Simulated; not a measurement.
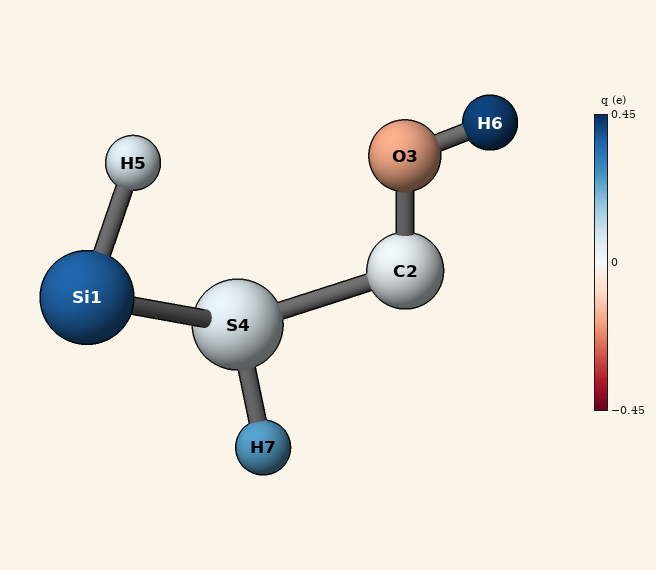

Atoms are coloured by their Mulliken charges. State: charge +1, singlet. The computed structure is the end point of a PBE0-D4/def2-TZVP optimisation. No frequency run is at hand to confirm it as a minimum. Level of theory: RKS PBE0-D4/def2-TZVP.

Q: Which atom carries the highest charge (most positive or least negative)?

A: H6 (0.42 e).

Q: And the lowest?

A: O3 (−0.17 e).

Give the Mulliken charges atom by atom.

| atom | value (e) |
| --- | --- |
| Si1 | 0.37 |
| C2 | 0.03 |
| O3 | −0.17 |
| S4 | 0.05 |
| H5 | 0.06 |
| H6 | 0.42 |
| H7 | 0.25 |

Mulliken values depend strongly on the basis set and can even reverse the polarity of a bond.

The PBE0-D4/def2-TZVP run behind this (7 atoms in its input) took 61 s of wall time on 2 threads of AMD EPYC 7R13. The host was shared, so the time is rough. The program was a development build.
